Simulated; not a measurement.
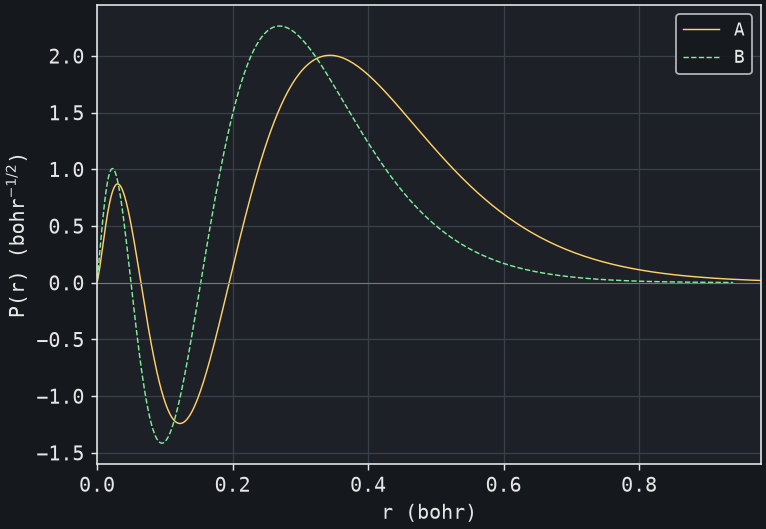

Two nuclei with the same 37 electrons, [Kr] 4d1 (4d3/2: 1), were computed: Am⁵⁸⁺; Tl⁴⁴⁺. The calculation used the in-house radial solver at this level: Dirac Kohn-Sham, PBE, spin-unpolarised, spherical densities, finite nucleus.

The plot shows P(r) = r R(r) of the 4p1/2 orbital in both runs (large components where relativistic).

Q: Assign A and B.

Answer: A is Tl⁴⁴⁺ (⟨r⟩ = 0.350 bohr, eigenvalue −2510 eV); B is Am⁵⁸⁺ (⟨r⟩ = 0.273 bohr, eigenvalue −4209 eV). The larger nuclear charge pulls the orbital in.

Of two timed runs behind this, the shorter took 0.09 s of wall time and the longer 0.1 s, on one thread (processor not recorded).
